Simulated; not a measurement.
# CaTiO3 (model cell, started as cubic perovskite with Ti in the octahedra): a soft mode frozen in, part 2 of 3

Aim: this structure of CaTiO3 (model cell, started as cubic perovskite with Ti in the octahedra) is to be tested for unstable modes, and one is followed downhill.

DFT LDA, scalar-relativistic, plane waves, PAW; PAW set soft_1.

So far, highest frequency on the path or at a solved wavevector (cm⁻¹): step 2 (response at finite wavevector) 918. Also lowest frequency on the path (cm⁻¹): step 2 -221.

### 4. The mode frozen in, largest atomic shift 0.45 Å

The atoms are moved along the unstable eigenvector, the largest shift by 0.45 Å, with the cell fixed.

input.yaml reads:

```yaml
crystal:
  lattice:
    - [3.8043919271, 3.8043919271, 0.0]
    - [3.8043919271, 0.0, 3.8043919271]
    - [3.8043919271, 0.0, -3.8043919271]
  atoms:
    - { symbol: Ca, position: [0.0, 0.0, 0.0] }
    - { symbol: Ca, position: [0.0, 0.5, 0.5] }
    - { symbol: Ti, position: [0.5, 0.25, 0.75] }
    - { symbol: Ti, position: [0.5, 0.75, 0.25] }
    - { symbol: O, position: [0.5, -0.0591421716, -0.0591421716] }
    - { symbol: O, position: [0.5, 0.5591421716, 0.5591421716] }
    - { symbol: O, position: [0.0, 0.5, 0.0] }
    - { symbol: O, position: [0.0, 0.0, 0.5] }
    - { symbol: O, position: [0.5, 0.0591421716, 0.4408578284] }
    - { symbol: O, position: [0.5, 0.4408578284, 0.0591421716] }
kpoints:
  mp_grid: { grid: [8, 8, 8] }
hamiltonian:
  xc: lda
  pseudopotentials: { kind: paw, paw: { folder: soft_1 }, xc_functional: pbe }
scf:
  occupations: { method: gaussian, width: 0.02 }
output:
  forces: true
  stress: true
  eigenvalues: true
```

Launch:

```bash
$ dft run input.yaml --threads 4 --pin off --max-ram 16384MiB --backend cpu --events-out ev --progress --plain --runs-dir out
```

Numbers of over 12 decimals in the logs are rounded to 6 here.

Output:

```text
[...]
Crystal: 10 atoms, lattice volume = 110.125 Å³
Basis set: ecut = 420 eV, 2109 PW (Γ)
Bands: 50, of which v1, the nominal top of the filled ones, is band 40 counted from 1 (39 counted from 0)
Symmetry: 16 space group operations
[...]
k-points: 59 of 512
[...]
k-point 0: bands = [... 36 lower, 8.9330, 8.9330, 8.9707, 8.9707, 11.3908, 11.3908, 11.4612, 12.9922, ... 3 higher]
  k-point 1: bands = [... 36 lower, 8.7460, 8.8602, 8.9216, 8.9564, 11.5198, 11.5338, 11.6304, 13.0858, ... 3 higher]
  k-point 2: bands = [... 36 lower, 8.6530, 8.6678, 8.7661, 8.8785, 11.8468, 11.8901, 12.0042, 13.2005, ... 3 higher]
  k-point 58: bands = [... 36 lower, 7.5678, 8.6743, 8.8711, 8.8711, 11.5854, 12.8548, 12.8737, 12.8737, ... 3 higher]
[key lines of the parts left out:]
SCF converged after 9 iterations
Free energy (F): -11795.165681 eV
Fermi energy:    10.221217 eV
P = ⅓ Tr σ = -4.3089 GPa (-43.089 kbar)
```

Elapsed: 1.8 s, on 4 threads of AMD EPYC 9R45, shared host; peak memory 0.63 GiB.

Numbers from this step:

```yaml
pressure: -4.309 GPa
gap_on_the_k_mesh: 2.296 eV
energy_from_the_undistorted_cell: -52.70 meV/atom
```

The energy, extrapolated to zero smearing, is -52.70 meV/atom against the undistorted cell.

The run ends at a pressure of -4.31 GPa, with forces up to 0.027 eV/Å.

### 5. Energy along the mode, all amplitudes (two of the runs are shown above)

An imaginary frequency means negative curvature, so the energy should fall and then rise again as anharmonic terms take over.

Numbers from this step:

| Property | Result |
| --- | --- |
| depth at the lowest point sampled | 52.70 meV/atom |
| largest atomic shift at that point | 0.45 Å |

The energy from the parent by largest atomic shift:

```
largest atomic shift (Å)  energy from the parent (meV/atom)
                   0.000                                  0
                   0.040                             -0.916
                   0.080                              -3.61
                   0.140                              -10.6
                   0.220                              -23.7
                   0.320                              -41.3
                   0.450                              -52.7
                   0.600                              -22.8
```

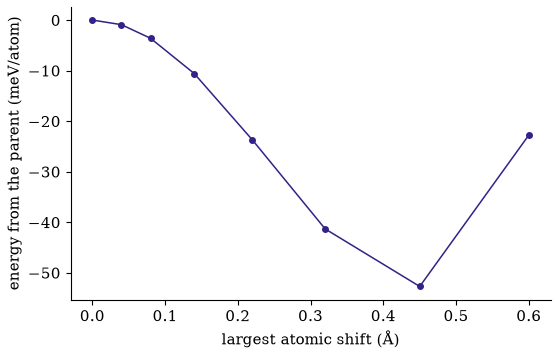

Energy from the parent against largest atomic shift.

Displacement at unit largest shift by atom:

```
atom  x (Å)  y (Å)  z (Å)  size
 Ca1   0.00   0.00   0.00  0.00
 Ca2   0.00   0.00   0.00  0.00
 Ti3   0.00   0.00   0.00  0.00
 Ti4   0.00   0.00   0.00  0.00
  O5  -1.00   0.00   0.00  1.00
  O6   1.00   0.00   0.00  1.00
  O7   0.00   0.00   0.00  0.00
  O8   0.00   0.00   0.00  0.00
  O9   0.00   0.00   1.00  1.00
 O10   0.00   0.00  -1.00  1.00
```

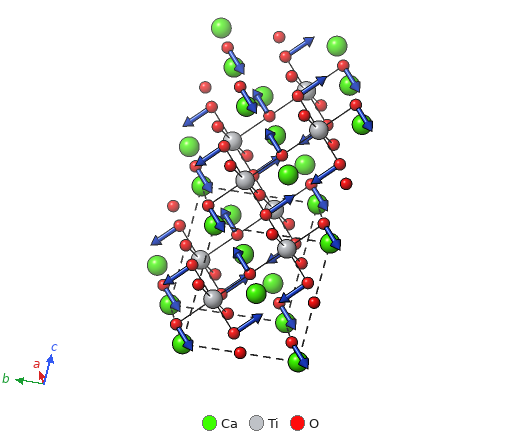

Displacement at unit largest shift as arrows, the longest 1 Å. 2×1×2 cells are drawn. Some periodic images of atoms are drawn too.

The lowest of the steps tried is at 0.45 Å, 52.7 meV/atom below the parent; the bottom of the well need not coincide with a step.

### 6. Relaxing from the distorted cell

Starting from the lowest point found, all atoms and the cell are let go, so that strain and other modes of the same symmetry can join in.

Changes to input.yaml since step 4:

```diff
@@ -22,3 +22,3 @@
 scf:
-  occupations: { method: gaussian, width: 0.02 }
+  occupations: { method: fixed }
 output:
@@ -27 +27,6 @@
   eigenvalues: true
+relax:
+  adjacent_minimum: "off"
+  f_tol: 0.002
+  max_steps: 120
+  cell: { stress_tol: 0.03 }
```

Output:

```text
[...]
Crystal: 10 atoms, lattice volume = 110.125 Å³
Basis set: ecut = 420 eV, 2109 PW (Γ)
Bands: 50, of which v1, the nominal top of the filled ones, is band 40 counted from 1 (39 counted from 0)
Symmetry: 16 space group operations
[...]
k-points: 59 of 512
[...]
SCF iter   1: F=—  HF=-11796.358359 eV  |F-HF|=—  |Δ(HF+E_count)|=         —  Δρ=6.07e-2  dr2=4.07e0  ethr=3.10e-3  ⟨swp⟩=5.0  Hψ=9772  notcnv=0  defer=365
[...]
SCF iter  10: F=-11795.165681 eV  HF=-11795.165681 eV  |F-HF|=3.81e-9  |Δ(HF+E_count)|=   8.75e-9  Δρ=2.17e-6  dr2=5.26e-9  ethr=1.25e-10  ⟨swp⟩=14.1  Hψ=14396  notcnv=0
SCF 1 converged in 10 iterations: F = -11795.165681 eV  dr2 = 5.26e-9
[...]
relax step   1: F+E_penalty+E_count = -11795.16568142 eV  Δ(F+E_penalty+E_count) = +0.000e0 eV  max|allowed force component| = 2.712e-2 eV/Å  Δτ_max = 0.0000 Å  P = -4.309 GPa  Ω = 110.125 Å³  (10 SCF iters, dr2 threshold 1.00e-7 eV, accepted)
Crystal: 10 atoms, lattice volume = 107.763 Å³
Basis set: ecut = 420 eV, 2093 PW (Γ)
[...]
iter 1 solved again at ethr=1.19e-5 eV; its pass at ethr=3.10e-3 eV (dr2=9.52e-3 eV) is discarded
[...]
SCF iter   6: F=-11795.240532 eV  HF=-11795.240532 eV  |F-HF|=9.58e-8  |Δ(HF+E_count)|=   2.13e-6  Δρ=2.72e-5  dr2=6.63e-7  ethr=1.25e-9  ⟨swp⟩=11.2  Hψ=16542  notcnv=0
SCF 2 converged in 6 iterations: F = -11795.240532 eV  dr2 = 6.63e-7
[...]
relax step   2: F+E_penalty+E_count = -11795.24053168 eV  Δ(F+E_penalty+E_count) = -7.485e-2 eV  max|allowed force component| = 2.979e-2 eV/Å  Δτ_max = 0.0200 Å  P = -0.536 GPa  Ω = 107.763 Å³  energy of the carried Pulay correction = +7.846e-3 eV  (6 SCF iters, dr2 threshold 1.00e-6 eV, accepted)
Crystal: 10 atoms, lattice volume = 107.067 Å³
[...]
SCF iter   6: F=-11795.257715 eV  HF=-11795.257715 eV  |F-HF|=7.13e-7  |Δ(HF+E_count)|=   1.12e-6  Δρ=2.96e-5  dr2=9.81e-7  ethr=1.25e-9  ⟨swp⟩=12.0  Hψ=16486  notcnv=0
SCF 3 converged in 6 iterations: F = -11795.257715 eV  dr2 = 9.81e-7
relax step   3: F+E_penalty+E_count = -11795.25771467 eV  Δ(F+E_penalty+E_count) = -1.718e-2 eV  max|allowed force component| = 1.899e-2 eV/Å  Δτ_max = 0.0119 Å  P = +0.338 GPa  Ω = 107.067 Å³  energy of the carried Pulay correction = +1.019e-2 eV  (6 SCF iters, dr2 threshold 1.00e-6 eV, accepted)
[...]
relax step   4: F+E_penalty+E_count = -11795.25770000 eV  Δ(F+E_penalty+E_count) = +1.467e-5 eV  max|allowed force component| = 7.744e-3 eV/Å  Δτ_max = 0.0014 Å  P = +0.002 GPa  Ω = 107.229 Å³  energy of the carried Pulay correction = +9.644e-3 eV  (4 SCF iters, dr2 threshold 1.00e-6 eV, accepted)
[...]
relax step   5: F+E_penalty+E_count = -11795.25770673 eV  Δ(F+E_penalty+E_count) = -6.728e-6 eV  max|allowed force component| = 3.322e-3 eV/Å  Δτ_max = 0.0019 Å  P = +0.027 GPa  Ω = 107.233 Å³  energy of the carried Pulay correction = +9.634e-3 eV  (6 SCF iters, dr2 threshold 6.99e-9 eV, accepted)
[...]
relax step   6: F+E_penalty+E_count = -11795.25768144 eV  Δ(F+E_penalty+E_count) = +2.528e-5 eV  max|allowed force component| = 3.745e-5 eV/Å  Δτ_max = 0.0005 Å  P = -0.000 GPa  Ω = 107.241 Å³  energy of the carried Pulay correction = +9.604e-3 eV  (5 SCF iters, dr2 threshold 2.53e-9 eV, accepted)
[...]
relax step   7: F+E_penalty+E_count = -11795.25031011 eV  Δ(F+E_penalty+E_count) = +7.371e-3 eV  max|allowed force component| = 1.137e-4 eV/Å  Δτ_max = 0.0000 Å  P = -0.122 GPa  Ω = 107.241 Å³  stress off target by 1.80e-1 GPa  SCF on the basis re-selected at this cell (its energy is not comparable with the rows above)  (7 SCF iters)
[...]
relax step   8: F+E_penalty+E_count = -11795.25063003 eV  Δ(F+E_penalty+E_count) = -3.199e-4 eV  max|allowed force component| = 1.131e-4 eV/Å  Δτ_max = 0.0010 Å  P = +0.005 GPa  Ω = 107.163 Å³  energy of the carried Pulay correction = +2.619e-4 eV  (5 SCF iters, dr2 threshold 8.06e-8 eV, accepted)
[...]
SCF iter   6: F=-11795.250375 eV  HF=-11795.250375 eV  |F-HF|=1.64e-11  |Δ(HF+E_count)|=  2.73e-11  Δρ=1.41e-7  dr2=1.87e-11  ethr=1.00e-12  ⟨swp⟩=4.0  Hψ=8621  notcnv=0
SCF 9 converged in 6 iterations: F = -11795.250375 eV  dr2 = 1.87e-11
relax step   9: F+E_penalty+E_count = -11795.25037461 eV  Δ(F+E_penalty+E_count) = +2.554e-4 eV  max|allowed force component| = 1.225e-4 eV/Å  Δτ_max = 0.0000 Å  P = +0.002 GPa  Ω = 107.163 Å³  stress off target by 5.91e-3 GPa  SCF on the basis re-selected at this cell (its energy is not comparable with the rows above)  (6 SCF iters)
[...]
SCF converged after 6 iterations
Free energy (F): -11795.250375 eV
[...]
Internal energy: -11795.250375 eV  (E = F + TS)
E sigma→0 (E₀):  -11795.250375 eV
Fermi energy:    9.421988 eV
[...]
--- Forces (eV/Å), atoms counted from 1 ---
  atom   1  Ca     0.00000000     0.00000000     0.00000000
  atom   2  Ca     0.00000000     0.00000000     0.00000000
  atom   3  Ti     0.00000000    -0.00000000    -0.00000000
  atom   4  Ti     0.00000000     0.00000000     0.00000000
  atom   5  O      0.00012247     0.00000000     0.00000000
  atom   6  O     -0.00012247     0.00000000     0.00000000
  atom   7  O      0.00000000     0.00000000    -0.00000000
  atom   8  O     -0.00000000     0.00000000    -0.00000000
  atom   9  O      0.00000000    -0.00000000    -0.00012247
  atom  10  O      0.00000000    -0.00000000     0.00012247
  max |Σ_I F_I| component: 2.17e-19 eV/Å
--- Stress (GPa, compression-positive) ---
        0.000290       0.000000       0.000000
        0.000000       0.005908       0.000000
        0.000000       0.000000       0.000290
  P = ⅓ Tr σ = 0.0022 GPa (0.022 kbar)
--- Band table (eV; the first three rows and the last of 59) ---
  k-point 0: bands = [... 36 lower, 9.2443, 9.2443, 9.4220, 9.4220, 11.8217, 11.8217, 11.9634, 13.5038, ... 6 higher]
  k-point 1: bands = [... 36 lower, 9.1582, 9.2215, 9.2838, 9.3250, 11.9485, 11.9604, 12.1440, 13.6078, ... 6 higher]
  k-point 2: bands = [... 36 lower, 9.0128, 9.0303, 9.1628, 9.2254, 12.2762, 12.3125, 12.5363, 13.7485, ... 6 higher]
  k-point 58: bands = [... 36 lower, 7.9143, 8.9741, 9.3482, 9.3482, 12.0724, 13.3219, 13.3219, 13.3766, ... 6 higher]
--- Relaxed structure (7 steps of the walk, 7 accepted, 2 SCFs on fresh bases) ---
  F+E_penalty+E_count = -11795.25037461 eV   max|allowed force component| = 1.225e-4 eV/Å   (the final SCF, on the basis selected at the relaxed cell)
  cell:  # Å, volume = 107.1632 Å³
    - [3.732132, 3.846819, 0]
    - [3.732132, 0.0, 3.732132]
    - [3.732132, 0.0, -3.732132]
  atoms:
    - { symbol: Ca, position: [0, 0, 0] }
    - { symbol: Ca, position: [0, 0.5, 0.5] }
    - { symbol: Ti, position: [0.5, 0.25, 0.75] }
    - { symbol: Ti, position: [0.5, 0.75, 0.25] }
    - { symbol: O, position: [0.5, -0.063090, -0.063090] }
    - { symbol: O, position: [0.5, 0.563090, 0.563090] }
    - { symbol: O, position: [0, 0.5, 0.0] }
    - { symbol: O, position: [0, 0.0, 0.5] }
    - { symbol: O, position: [0.5, 0.063090, 0.436910] }
    - { symbol: O, position: [0.5, 0.436910, 0.063090] }
```

Wall time 14 s (4 threads); peak memory 0.68 GiB; 56 s of CPU time.

Step by step:

```
step  energy less that of the first step (eV)  largest force component (eV/Å)  pressure (GPa)  volume (Å³)
   1                                   0.0000                          0.0271           -4.31       110.12
   2                                  -0.0749                          0.0298           -0.54       107.76
   3                                  -0.0920                          0.0190            0.34       107.07
   4                                  -0.0920                          0.0077            0.00       107.23
   5                                  -0.0920                          0.0033            0.03       107.23
   6                                  -0.0920                          0.0000            0.00       107.24
  7*                                  -0.0846                          0.0001           -0.12       107.24
   8                                  -0.0849                          0.0001            0.00       107.16
  9*                                  -0.0847                          0.0001            0.00       107.16
```

Relaxation steps marked * repeat the geometry before them on a plane-wave basis chosen anew for their cell, so energy and pressure can jump there.

The run keeps the 16 symmetry operations that it works with, so distortions that break them were not tested.

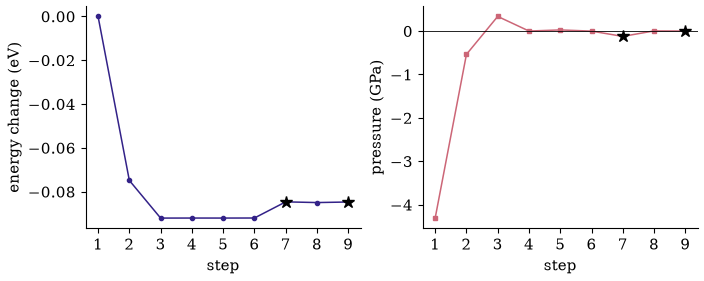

Energy and pressure along the relaxation. Stars mark steps on a basis chosen anew.

```
conventional cell, symmetrised  before  after  change
                         a (Å)   5.380  5.278  -1.9 %
                         b (Å)   5.380  5.278  -1.9 %
                         c (Å)   7.609  7.694  +1.1 %
              volume (Å³/atom)   11.01  10.72  -2.7 %
```

The atoms that moved most (Å, as changes of fractional coordinates times the final cell):

```
atom      dx     dy      dz  length
  O6   0.029  0.000   0.000   0.029
 O10   0.000  0.000  -0.029   0.029
  O9   0.000  0.000   0.029   0.029
  O5  -0.029  0.000   0.000   0.029
```

Numbers from this step:

* pressure: 0.002163 GPa
* gap on the k-mesh: 2.384 eV
* volume per atom: 10.72 Å³

The distorted start has space group I4/mcm; the relaxation ends in I4/mcm.

### 7. The new phase in its own primitive cell

The relaxed structure is symmetrised, reduced to its primitive cell and relaxed tightly, as its phonons need.

input.yaml, the sections that differ from step 6:

```yaml
crystal:
  lattice:
    - [-2.6390159771, 2.6390159771, 3.8468192548]
    - [2.6390159771, -2.6390159771, 3.8468192548]
    - [2.6390159771, 2.6390159771, -3.8468192548]
  atoms:
    - { symbol: Ca, position: [0.75, 0.25, 0.5] }
    - { symbol: Ca, position: [0.25, 0.75, 0.5] }
    - { symbol: Ti, position: [0.0, 0.0, 0.0] }
    - { symbol: Ti, position: [0.5, 0.5, 0.0] }
    - { symbol: O, position: [0.8130900095, 0.3130900095, 0.126180019] }
    - { symbol: O, position: [0.1869099905, 0.6869099905, 0.873819981] }
    - { symbol: O, position: [0.75, 0.75, 0.0] }
    - { symbol: O, position: [0.25, 0.25, 0.0] }
    - { symbol: O, position: [0.3130900095, 0.1869099905, 0.5] }
    - { symbol: O, position: [0.6869099905, 0.8130900095, 0.5] }
relax:
  adjacent_minimum: "off"
  f_tol: 0.001
  max_steps: 60
  cell: { stress_tol: 0.01 }
# kpoints, hamiltonian, scf, output: as in step 6
```

Output:

```text
[...]
Crystal: 10 atoms, lattice volume = 107.163 Å³
Basis set: ecut = 420 eV, 2109 PW (Γ)
Bands: 50, of which v1, the nominal top of the filled ones, is band 40 counted from 1 (39 counted from 0)
Symmetry: 16 space group operations
[...]
k-points: 59 of 512
[...]
- { symbol: Ca, position: [0.250000, 0.750000, 0.500000] }
    - { symbol: Ti, position: [0.0, 0.0, 0.0] }
    - { symbol: Ti, position: [0.5, 0.5, 0.0] }
    - { symbol: O, position: [0.813090, 0.313090, 0.126180] }
    - { symbol: O, position: [0.186910, 0.6869099905, 0.873819981] }
    - { symbol: O, position: [0.750000, 0.750000, 0.0] }
    - { symbol: O, position: [0.25, 0.25, 0.0] }
    - { symbol: O, position: [0.313090, 0.186910, 0.5] }
    - { symbol: O, position: [0.686910, 0.813090, 0.5] }
[key lines of the parts left out:]
SCF converged after 7 iterations
Free energy (F): -11795.250375 eV
Fermi energy:    9.421988 eV
P = ⅓ Tr σ = 0.0022 GPa (0.022 kbar)
```

The job ended after 3.5 s (4 threads; peak memory 0.66 GiB; 13 s of CPU time).

Little changed from the start: no atom moved by 0.005 Å and no cell edge by 0.1 %.

Numbers from this step:

| Item | Value |
| --- | --- |
| pressure | 0.002175 GPa |
| direct gap on mesh | 2.400 eV |

The largest force component left is 0.086 meV/Å and the pressure is 0.002 GPa, within the tolerances set. The cell now holds 10.72 Å³/atom.

(Continued in part 3 of 3.)

[Logs are printed without paths, hosts, clocks, repeated set-up lines and the standing remarks that a program may print on its own settings, such as how far it seeks lower states.]

[Hosts, paths, dates, database ids (printed as entryN), source tags and the programs' standing remarks are cut or masked in the printed files.]
